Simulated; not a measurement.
# Sn3SbSe: one candidate of a structure search, part 4 of 4

The task: take a trial cell of Sn3SbSe to zero force and stress.

DFT PBE, scalar-relativistic, plane waves, PAW. Earlier steps stand in the parts before.

## (5) Full relaxation

The end of the coarse run is made exact in the group found at a tolerance of 0.06 Å and reduced to its primitive cell.

Contents of input.yaml:

```yaml
crystal:
  lattice:
    - [5.926655775, 0.0, 0.0]
    - [0.0, 5.926655775, 0.0]
    - [0.0, 0.0, 5.5182581219]
  atoms:
    - { symbol: Sn, position: [0.5, 0.0, 0.0] }
    - { symbol: Sn, position: [0.0, 0.5, 0.0] }
    - { symbol: Sn, position: [0.5, 0.5, 0.0] }
    - { symbol: Sb, position: [0.0, 0.0, 0.0] }
    - { symbol: Se, position: [0.0, 0.0, 0.5] }
basis:
  ecutwfc: 420
kpoints:
  mp_grid: { grid: [6, 6, 8] }
hamiltonian:
  xc: pbe
scf:
  occupations: { method: gaussian, width: 0.1 }
output:
  forces: true
  stress: true
  eigenvalues: true
  write_density: true
  write_potential: true
  elf: true
  volumetric_format: npy
relax:
  adjacent_minimum: "off"
  f_tol: 0.01
  max_steps: 80
  cell: { stress_tol: 0.05 }
```

The run is started by

```
dft run input.yaml --threads 1 --pin off --max-ram 2560MiB --backend cpu --events-out ev --progress --plain --runs-dir out
```

Output:

```text
Warning: RAYON_NUM_THREADS=1 ignored (pool sized by the plan → 1); use --threads N
Engine: dft, aarch64-unknown-linux-gnu
Pseudopotentials: kind: paw
Pseudopotential: Sn, paw, valence charge 14, recommended cutoff 420 eV (normal), Sn.paw
Pseudopotential: Sb, paw, valence charge 15, recommended cutoff 420 eV (normal), Sb.paw
Pseudopotential: Se, paw, valence charge 16, recommended cutoff 420 eV (normal), Se.paw
Functional definition: PBE
  parameter kappa = 0.804
  parameter beta = 0.06672455060314922
  exchange = pbe_x(kappa = kappa, mu = beta*pi^2/3)
  correlation = pbe_c(beta = beta)
Crystal: 5 atoms, lattice volume = 193.830 Å³
Basis set: ecut = 420 eV, 3747 PW (Γ), exchange–correlation on 80×80×80 points (8 copies of the dense FFT grid, shifted against one another)
Bands: 44, of which v1, the nominal top of the filled ones, is band 37 counted from 1 (36 counted from 0)
Symmetry: 16 space group operations
Space group: P4/mmm (ITA 123), of the structure as read, at distance tolerance 5.8e-5 Å
k-points: 50 of 288
Non-local potential: Sn, projectors of the file, l = 0: 2, l = 1: 2, l = 2: 2, l = 3: 2
Non-local potential: Sb, projectors of the file, l = 0: 2, l = 1: 2, l = 2: 2, l = 3: 2
Non-local potential: Se, projectors of the file, l = 0: 2, l = 1: 2, l = 2: 3, l = 3: 1
PAW form: soft (Blöchl's): semilocal exchange-correlation on the pseudo side does not see the compensation charge
PAW one-centre angular grid: Sn, 590 points (default); XC on 64 Gauss nodes
PAW one-centre angular grid: Sb, 590 points (default); XC on 64 Gauss nodes
PAW one-centre angular grid: Se, 590 points (default); XC on 64 Gauss nodes
Initial density: superposition of atomic densities (neutral atoms: chi_scale 0, normalization atom), corrected by the library's trained network
Initial wavefunctions: pseudopotential atomic-orbital guess
Functional: x = pbe(κ = 0.804, μ = 0.2195149727645171), c = pbe(β = 0.06672455060314922)
SCF iter   1: F=—  HF=-30024.269171 eV  |F-HF|=—  |Δ(HF+E_count)|=         —  Δρ=3.84e-3  dr2=1.07e-1  ethr=1.77e-3  ⟨swp⟩=7.9  Hψ=9158  notcnv=0  defer=3
preconditioner: auto → LDOS  [metal: Δε(μ)=0.007 eV  Ē_g=7.432 eV  σ=0.100 eV  W_gap=0.04  n_scr=32 (ndim 8)  ℏωp=12.8 eV  f_vac=0.190  D(μ)=5.41/eV (n_scr^D=30)  β→1.0]
SCF iter   2: F=—  HF=-30024.249665 eV  |F-HF|=—  |Δ(HF+E_count)|=   1.95e-2  Δρ=1.29e-3  dr2=8.12e-3  ethr=1.47e-4  ⟨swp⟩=2.0  Hψ=2909  notcnv=0  defer=57
SCF iter   3: F=—  HF=-30024.248963 eV  |F-HF|=—  |Δ(HF+E_count)|=   7.02e-4  Δρ=7.52e-4  dr2=8.54e-4  ethr=1.11e-5  ⟨swp⟩=2.0  Hψ=3909  notcnv=0  defer=57
SCF iter   4: F=—  HF=-30024.248502 eV  |F-HF|=—  |Δ(HF+E_count)|=   4.61e-4  Δρ=1.69e-4  dr2=1.28e-4  ethr=1.17e-6  ⟨swp⟩=2.0  Hψ=3910  notcnv=0  defer=57
SCF iter   5: F=—  HF=-30024.248495 eV  |F-HF|=—  |Δ(HF+E_count)|=   6.66e-6  Δρ=6.16e-5  dr2=2.07e-5  ethr=1.76e-7  ⟨swp⟩=2.0  Hψ=3902  notcnv=0  defer=57
SCF iter   6: F=—  HF=-30024.248465 eV  |F-HF|=—  |Δ(HF+E_count)|=   2.98e-5  Δρ=2.59e-5  dr2=3.79e-6  ethr=2.84e-8  ⟨swp⟩=2.0  Hψ=3890  notcnv=0  defer=57
SCF iter   7: F=—  HF=-30024.248464 eV  |F-HF|=—  |Δ(HF+E_count)|=   1.12e-6  Δρ=7.85e-6  dr2=1.73e-7  ethr=5.20e-9  ⟨swp⟩=2.0  Hψ=3902  notcnv=0  defer=57
SCF iter   8: F=-30024.248464 eV  HF=-30024.248464 eV  |F-HF|=1.20e-8  |Δ(HF+E_count)|=   4.69e-8  Δρ=2.73e-6  dr2=2.88e-8  ethr=1.37e-10  ⟨swp⟩=15.8  Hψ=16886  notcnv=0
SCF 1 converged in 8 iterations: F = -30024.248464 eV  dr2 = 2.88e-8
relax step   1: F+E_penalty+E_count = -30024.24846406 eV  Δ(F+E_penalty+E_count) = +0.000e0 eV  max|allowed force component| = 3.837e-28 eV/Å  Δτ_max = 0.0000 Å  P = +0.753 GPa  Ω = 193.830 Å³  (8 SCF iters, dr2 threshold 1.00e-7 eV, accepted)
Crystal: 5 atoms, lattice volume = 199.228 Å³
Basis set: ecut = 420 eV, 3863 PW (Γ), exchange–correlation on 80×80×80 points (8 copies of the dense FFT grid, shifted against one another)
Initial density: handed on by an earlier stage of this run
Initial wavefunctions: those handed on with the density
iter 1 solved again at ethr=1.37e-5 eV; its pass at ethr=3.10e-3 eV (dr2=1.00e-2 eV) is discarded
SCF iter   1: F=—  HF=-30024.268648 eV  |F-HF|=—  |Δ(HF+E_count)|=         —  Δρ=1.26e-3  dr2=1.01e-2  ethr=1.37e-5  ⟨swp⟩=1.8  Hψ=12736  notcnv=0
preconditioner: auto → LDOS  [metal: Δε(μ)=0.013 eV  Ē_g=7.308 eV  σ=0.100 eV  W_gap=0.07  n_scr=32 (ndim 8)  ℏωp=12.6 eV  f_vac=0.189  D(μ)=5.33/eV (n_scr^D=30)  β→1.0]
SCF iter   2: F=—  HF=-30024.267341 eV  |F-HF|=—  |Δ(HF+E_count)|=   1.31e-3  Δρ=4.57e-4  dr2=9.66e-4  ethr=1.37e-5  ⟨swp⟩=2.0  Hψ=2389  notcnv=0
SCF iter   3: F=—  HF=-30024.267330 eV  |F-HF|=—  |Δ(HF+E_count)|=   1.16e-5  Δρ=2.26e-4  dr2=2.91e-4  ethr=1.32e-6  ⟨swp⟩=2.0  Hψ=4008  notcnv=0
SCF iter   4: F=—  HF=-30024.267238 eV  |F-HF|=—  |Δ(HF+E_count)|=   9.19e-5  Δρ=5.50e-5  dr2=1.41e-5  ethr=3.98e-7  ⟨swp⟩=2.0  Hψ=4006  notcnv=0
SCF iter   5: F=—  HF=-30024.267233 eV  |F-HF|=—  |Δ(HF+E_count)|=   4.51e-6  Δρ=2.46e-5  dr2=2.97e-6  ethr=1.93e-8  ⟨swp⟩=2.0  Hψ=4025  notcnv=0
SCF iter   6: F=-30024.267233 eV  HF=-30024.267234 eV  |F-HF|=2.65e-7  |Δ(HF+E_count)|=   1.68e-7  Δρ=9.38e-6  dr2=3.31e-7  ethr=6.85e-10  ⟨swp⟩=10.5  Hψ=17269  notcnv=0
SCF 2 converged in 6 iterations: F = -30024.267233 eV  dr2 = 3.31e-7
relax step   2: F+E_penalty+E_count = -30024.26723332 eV  Δ(F+E_penalty+E_count) = -1.877e-2 eV  max|allowed force component| = 3.006e-29 eV/Å  Δτ_max = 0.0000 Å  P = -0.165 GPa  Ω = 199.228 Å³  energy of the carried Pulay correction = -7.016e-4 eV  (6 SCF iters, dr2 threshold 5.00e-7 eV, accepted)
Crystal: 5 atoms, lattice volume = 198.138 Å³
Basis set: ecut = 420 eV, 3815 PW (Γ), exchange–correlation on 80×80×80 points (8 copies of the dense FFT grid, shifted against one another)
iter 1 solved again at ethr=9.78e-7 eV; its pass at ethr=3.10e-3 eV (dr2=7.14e-4 eV) is discarded
SCF iter   1: F=—  HF=-30024.268079 eV  |F-HF|=—  |Δ(HF+E_count)|=         —  Δρ=2.60e-4  dr2=6.16e-4  ethr=9.78e-7  ⟨swp⟩=2.3  Hψ=10362  notcnv=0
preconditioner: auto → LDOS  [metal: Δε(μ)=0.012 eV  Ē_g=7.318 eV  σ=0.100 eV  W_gap=0.07  n_scr=32 (ndim 8)  ℏωp=12.7 eV  f_vac=0.188  D(μ)=5.37/eV (n_scr^D=30)  β→1.0]
SCF iter   2: F=—  HF=-30024.267998 eV  |F-HF|=—  |Δ(HF+E_count)|=   8.10e-5  Δρ=1.00e-4  dr2=7.41e-5  ethr=8.44e-7  ⟨swp⟩=1.4  Hψ=2231  notcnv=0
SCF iter   3: F=—  HF=-30024.267963 eV  |F-HF|=—  |Δ(HF+E_count)|=   3.54e-5  Δρ=4.36e-5  dr2=1.48e-5  ethr=1.01e-7  ⟨swp⟩=2.0  Hψ=3892  notcnv=0
SCF iter   4: F=—  HF=-30024.267960 eV  |F-HF|=—  |Δ(HF+E_count)|=   2.49e-6  Δρ=1.37e-5  dr2=7.69e-7  ethr=2.03e-8  ⟨swp⟩=2.0  Hψ=4021  notcnv=0
SCF iter   5: F=—  HF=-30024.267960 eV  |F-HF|=—  |Δ(HF+E_count)|=   2.30e-7  Δρ=5.99e-6  dr2=1.58e-7  ethr=1.05e-9  ⟨swp⟩=2.0  Hψ=4021  notcnv=0
SCF iter   6: F=-30024.267960 eV  HF=-30024.267960 eV  |F-HF|=4.44e-9  |Δ(HF+E_count)|=   9.94e-9  Δρ=1.48e-6  dr2=8.72e-9  ethr=1.09e-10  ⟨swp⟩=10.9  Hψ=14129  notcnv=0
SCF 3 converged in 6 iterations: F = -30024.267960 eV  dr2 = 8.72e-9
relax step   3: F+E_penalty+E_count = -30024.26796020 eV  Δ(F+E_penalty+E_count) = -7.269e-4 eV  max|allowed force component| = 5.080e-29 eV/Å  Δτ_max = 0.0000 Å  P = -0.008 GPa  Ω = 198.138 Å³  energy of the carried Pulay correction = -5.637e-4 eV  (6 SCF iters, dr2 threshold 7.95e-8 eV, accepted)
Basis set: ecut = 420 eV, 3815 PW (Γ), exchange–correlation on 90×90×80 points (8 copies of the dense FFT grid, shifted against one another)
Initial wavefunctions: pseudopotential atomic-orbital guess (no wavefunctions were taken with the density)
iter 1 solved again at ethr=4.11e-7 eV; its pass at ethr=3.10e-3 eV (dr2=3.00e-4 eV) is discarded
SCF iter   1: F=—  HF=-30024.262055 eV  |F-HF|=—  |Δ(HF+E_count)|=         —  Δρ=2.09e-4  dr2=1.36e-5  ethr=4.11e-7  ⟨swp⟩=3.1  Hψ=14163  notcnv=0
preconditioner: auto → LDOS  [metal: Δε(μ)=0.005 eV  Ē_g=7.322 eV  σ=0.100 eV  W_gap=0.03  n_scr=32 (ndim 8)  ℏωp=12.7 eV  f_vac=0.188  D(μ)=5.35/eV (n_scr^D=30)  β→1.0]
SCF iter   2: F=—  HF=-30024.268529 eV  |F-HF|=—  |Δ(HF+E_count)|=   6.47e-3  Δρ=2.86e-5  dr2=5.28e-6  ethr=1.86e-8  ⟨swp⟩=3.0  Hψ=3328  notcnv=0
SCF iter   3: F=—  HF=-30024.268485 eV  |F-HF|=—  |Δ(HF+E_count)|=   4.32e-5  Δρ=1.69e-5  dr2=1.51e-6  ethr=7.23e-9  ⟨swp⟩=2.0  Hψ=2512  notcnv=0
SCF iter   4: F=—  HF=-30024.268503 eV  |F-HF|=—  |Δ(HF+E_count)|=   1.73e-5  Δρ=7.83e-6  dr2=4.72e-7  ethr=2.07e-9  ⟨swp⟩=2.0  Hψ=2412  notcnv=0
SCF iter   5: F=—  HF=-30024.268505 eV  |F-HF|=—  |Δ(HF+E_count)|=   1.99e-6  Δρ=2.60e-6  dr2=5.01e-8  ethr=6.47e-10  ⟨swp⟩=2.0  Hψ=2668  notcnv=0
SCF iter   6: F=—  HF=-30024.268505 eV  |F-HF|=—  |Δ(HF+E_count)|=   1.38e-8  Δρ=7.79e-7  dr2=5.14e-9  ethr=6.87e-11  ⟨swp⟩=2.1  Hψ=2698  notcnv=0
SCF iter   7: F=—  HF=-30024.268505 eV  |F-HF|=—  |Δ(HF+E_count)|=   2.36e-9  Δρ=9.57e-8  dr2=5.65e-11  ethr=7.04e-12  ⟨swp⟩=2.0  Hψ=2731  notcnv=0
SCF iter   8: F=-30024.268505 eV  HF=-30024.268505 eV  |F-HF|=2.91e-11  |Δ(HF+E_count)|=  7.64e-11  Δρ=4.88e-8  dr2=1.75e-11  ethr=1.00e-12  ⟨swp⟩=7.8  Hψ=10459  notcnv=0
SCF 4 converged in 8 iterations: F = -30024.268505 eV  dr2 = 1.75e-11
relax step   4: F+E_penalty+E_count = -30024.26850477 eV  Δ(F+E_penalty+E_count) = -5.446e-4 eV  max|allowed force component| = 4.023e-29 eV/Å  Δτ_max = 0.0000 Å  P = -0.010 GPa  Ω = 198.138 Å³  stress off target by 1.38e-2 GPa  SCF on the basis re-selected at this cell (its energy is not comparable with the rows above)  (8 SCF iters)
basis re-selected at this cell: Δ(F+E_penalty+E_count) = -5.446e-4 eV, ΔP = -0.002 GPa vs the last step (what re-selecting the basis moved, of the pressure what is left beyond the Pulay correction that the steps carried, after the strain that the cell walked since its last selection, with what the two solves' SCF thresholds leave and, on support functions, any second-order correction that the steps lacked; it is no measure of the basis error at this ecutwfc). The dense FFT grid was sized anew with the basis: this SCF ran on 45×45×40 points, the steps before it on 40×40×40, so part of this shift can come from that change (see relax.cell in the input reference). This SCF's stress stands 1.38e-2 GPa from its target on what of the cell is left free (relax.cell.stress_tol is 5.00e-2 GPa) and its largest allowed force component is 4.02e-29 eV/Å (relax.f_tol is 1.00e-2 eV/Å): within both
SCF converged after 8 iterations
Free energy (F): -30024.268505 eV
Harris-Foulkes:  -30024.268505 eV  (|F-HF|=2.91e-11)
Internal energy: -30024.241659 eV  (E = F + TS)
E sigma→0 (E₀):  -30024.255082 eV
Entropy (-TS):   -0.026846 eV (-5.369 meV/atom)
Fermi energy:    5.346223 eV
--- Per-component energies (eV) ---
  E_band       = -1117.383241
  E_kinetic    = 879.973546
  E_local      = -9220.088188  (includes V_loc(G=0)·N_el)
  E_nonlocal   = -330.693722
  E_hartree    = 4684.131579
  E_xc         = -1387.456641
  E_vxc        = -478.130500  (∫ρ·V_xc dr)
  E_paw        = -18892.629025  (= ΣΔE_a)
  E_vpaw       = -1336.707054  (= ΣTr[D̂ρ^β])
  E_aug_tail   = -0.000603  (compensation charges beyond the density's cutoff)
  E_ewald      = -5757.478604
  E_smearing   = -0.026846  (= −TS)
  E_closure    = -0.000000  (closes the sum)
  Σ components = -30024.268505   (vs F -30024.268505, Δ=0.00e0)
--- Forces (eV/Å), atoms counted from 1 ---
  atom   1  Sn     0.00000000     0.00000000     0.00000000
  atom   2  Sn    -0.00000000    -0.00000000     0.00000000
  atom   3  Sn     0.00000000     0.00000000     0.00000000
  atom   4  Sb     0.00000000    -0.00000000     0.00000000
  atom   5  Se     0.00000000     0.00000000     0.00000000
  max |Σ_I F_I| component: 5.13e-29 eV/Å
--- Stress (GPa, compression-positive) ---
       -0.007713       0.000000       0.000000
        0.000000      -0.007713       0.000000
        0.000000       0.000000      -0.013798
  P = ⅓ Tr σ = -0.0097 GPa (-0.097 kbar)
--- Band table (eV; the first three rows and the last of 50) ---
  k-point 0: bands = ["-41.6003", "-41.5534", "-41.5534", "-41.4296", "-41.4296", "-23.7459", "-23.7087", "-23.7087", "-23.6861", "-23.6667", "-16.2924", "-16.2607", "-16.2075", "-16.2075", "-16.2071", "-16.1988", "-16.1937", "-16.1937", "-16.1525", "-16.0993", "-15.8595", "-15.8595", "-15.8409", "-15.8072", "-15.7302", "-7.1467", "-4.1614", "-1.6147", "-0.8848", "0.6298", "1.1073", "1.1073", "2.4581", "3.7141", "3.7141", "4.9462", "5.1404", "5.1404", "6.7327", "8.7157", "9.0040", "9.2215", "10.1581", "10.1581"]
  k-point 1: bands = ["-41.6003", "-41.5534", "-41.5534", "-41.4296", "-41.4296", "-23.7458", "-23.7088", "-23.7088", "-23.6861", "-23.6667", "-16.2924", "-16.2607", "-16.2075", "-16.2075", "-16.2071", "-16.1988", "-16.1937", "-16.1937", "-16.1525", "-16.0993", "-15.8595", "-15.8595", "-15.8409", "-15.8072", "-15.7302", "-7.0941", "-4.3031", "-1.7649", "-0.8768", "1.0566", "1.1406", "1.1406", "2.5026", "3.7299", "3.7299", "4.7919", "4.9930", "4.9930", "6.6016", "8.5682", "9.2543", "9.3842", "10.3334", "10.3334"]
  k-point 2: bands = ["-41.6003", "-41.5534", "-41.5534", "-41.4296", "-41.4296", "-23.7457", "-23.7088", "-23.7088", "-23.6861", "-23.6667", "-16.2923", "-16.2606", "-16.2076", "-16.2076", "-16.2070", "-16.1987", "-16.1937", "-16.1937", "-16.1525", "-16.0993", "-15.8595", "-15.8595", "-15.8407", "-15.8072", "-15.7302", "-6.9470", "-4.6615", "-1.9680", "-0.8571", "1.2263", "1.2263", "1.8716", "2.7522", "3.7775", "3.7775", "4.5133", "4.6512", "4.6512", "6.3237", "8.1826", "9.3396", "9.8140", "10.3722", "10.6386"]
  k-point 49: bands = ["-41.6002", "-41.5534", "-41.5534", "-41.4296", "-41.4296", "-23.7445", "-23.7088", "-23.7088", "-23.6831", "-23.6664", "-16.2392", "-16.2392", "-16.2099", "-16.2052", "-16.1825", "-16.1781", "-16.1431", "-16.1431", "-16.1111", "-16.1111", "-15.9020", "-15.8750", "-15.8750", "-15.8743", "-15.8399", "-6.6313", "-4.5695", "-2.1972", "-2.1972", "-1.9218", "3.3961", "3.3961", "4.7198", "5.2760", "5.8272", "5.8272", "5.9434", "6.6718", "6.6918", "6.6918", "7.0094", "7.6397", "7.8892", "7.8892"]
--- Relaxed structure (3 steps of the walk, 3 accepted, 1 SCFs on fresh bases) ---
  F+E_penalty+E_count = -30024.26850477 eV   max|allowed force component| = 4.023e-29 eV/Å   (the final SCF, on the basis selected at the relaxed cell)
  cell:  # Å, volume = 198.1383 Å³
    - [6.005657791599315, 5.916946437556934e-34, 0.0]
    - [7.88926191674258e-34, 6.005657791599315, 0.0]
    - [0.0, 0.0, 5.493475452795675]
  atoms:
    - { symbol: Sn, position: [0.49999999999999994, 5.198894468230491e-35, 0.0] }
    - { symbol: Sn, position: [3.1197968303037108e-34, 0.49999999999999994, 0.0] }
    - { symbol: Sn, position: [0.49999999999999994, 0.49999999999999994, 0.0] }
    - { symbol: Sb, position: [-2.079494318414208e-34, -1.2995252768139089e-35, 0.0] }
    - { symbol: Se, position: [-2.078145604756953e-34, -1.2987319158390529e-35, 0.4999999999999999] }
```

Run time: 2 min. Hardware: 1 thread of Arm Neoverse V2, shared host; peak memory 0.66 GiB.

Step by step:

| step | energy from step 1 (eV/cell) | largest force component (eV/Å) | pressure (GPa) | volume (Å³) |
| --- | --- | --- | --- | --- |
| 1 | 0.0000 | 0.0000 | 0.75 | 193.83 |
| 2 | -0.0188 | 0.0000 | -0.16 | 199.23 |
| 3 | -0.0195 | 0.0000 | -0.01 | 198.14 |
| 4 | -0.0200 | 0.0000 | -0.01 | 198.14 |

Step 1 is the start. Step 4 repeats the geometry before it on a plane-wave basis chosen anew for that cell, so its energy need not be comparable with the rows above.

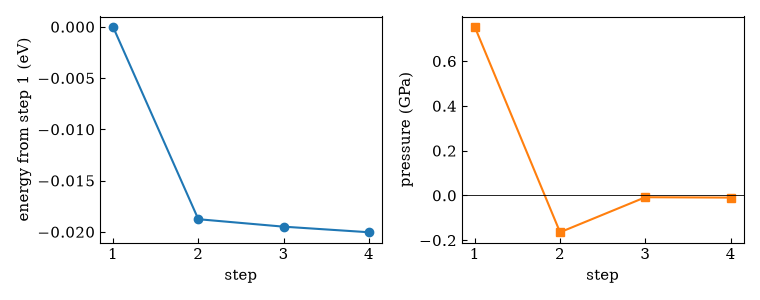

Energy and pressure along the relaxation.

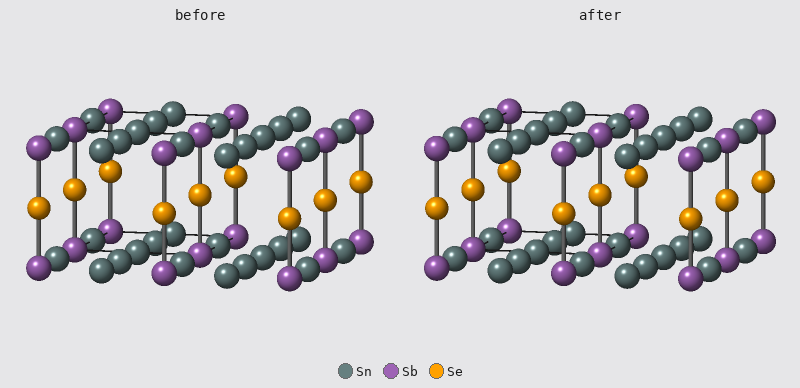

Before and after, at one scale. The change is too small to see at this scale.

|  | before | after | change |
| --- | --- | --- | --- |
| a (Å) | 5.927 | 6.006 | +1.3 % |
| b (Å) | 5.927 | 6.006 | +1.3 % |
| c (Å) | 5.518 | 5.493 | -0.4 % |
| volume (Å³/atom) | 38.77 | 39.63 | +2.2 % |
| shortest distance (Å) | 2.759 | 2.747 | -0.4 % |
| space group (0.01 Å) | P4/mmm | P4/mmm | same |

The run keeps the 16 symmetry operations of the start, so it could not have lowered the symmetry.

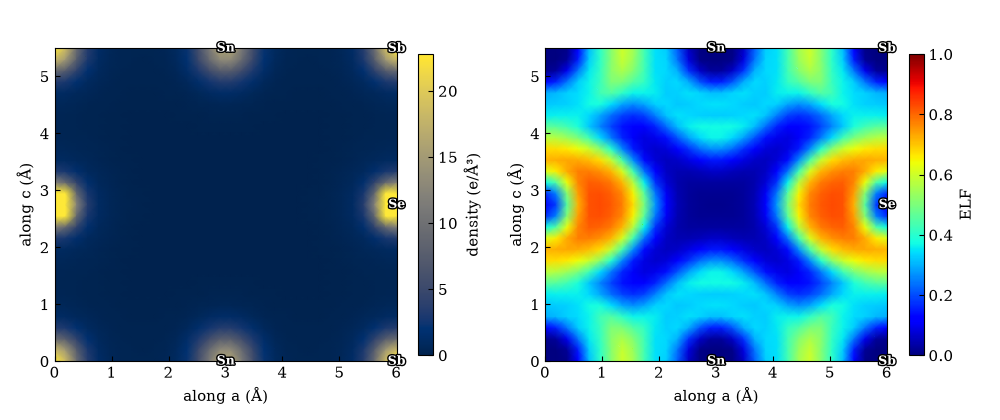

Density (left) and ELF (right) in a lattice plane of the grid's cell (edges 6.01 and 5.49 Å, at 0.000 of the third edge), which holds Sn and Sb and Se. Only atoms in the plane are labelled; the density scale stops at 22.78 e/Å³. Both are smooth fields of the valence electrons: close to the nuclei they are not physical.

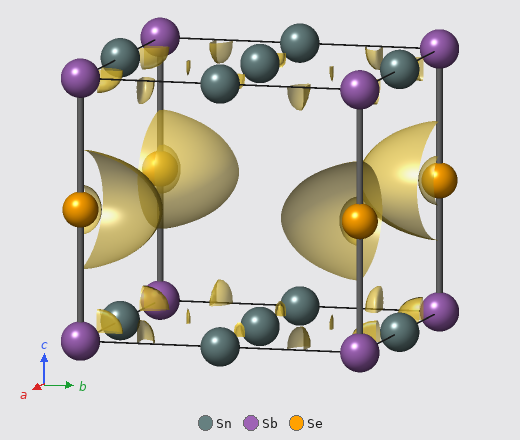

Surface of ELF = 0.54, drawn in one cell.

The highest ELF values outside the cores: 0.83 beside Se, off the lines to its neighbours, 0.9 Å from Se; 0.60 on the Sb–Sn line, 1.4 Å from Sb; 0.54 on the Sn–Sn line, 1.5 Å from Sn.

## (6) Results

The summary covers parts 1 to 4. Changes of volume or cell count from the first structure of part 1.

| quantity | value |
| --- | --- |
| symmetry at the end (tolerance 0.05 Å) | space group P4/mmm (No. 123) |
| conventional cell | a = 6.006 Å, b = 6.006 Å, c = 5.493 Å, α = 90.00°, β = 90.00°, γ = 90.00° |
| volume | 39.63 Å³/atom |
| energy over the elements, grey Sn | +0.39 eV/atom |
| gap on the mesh | none (metal) |

The space group P4/mmm (No. 123) is kept, and the volume per atom grows by 21.8 % from the first guess. With a positive formation energy it can't be a ground state. No finished test with a distortion of lower symmetry is shown, so the end may be a saddle point. Spin-orbit coupling is left out for Sb. Spin polarisation is off in the runs that give these values; a magnetic solution could lie lower.
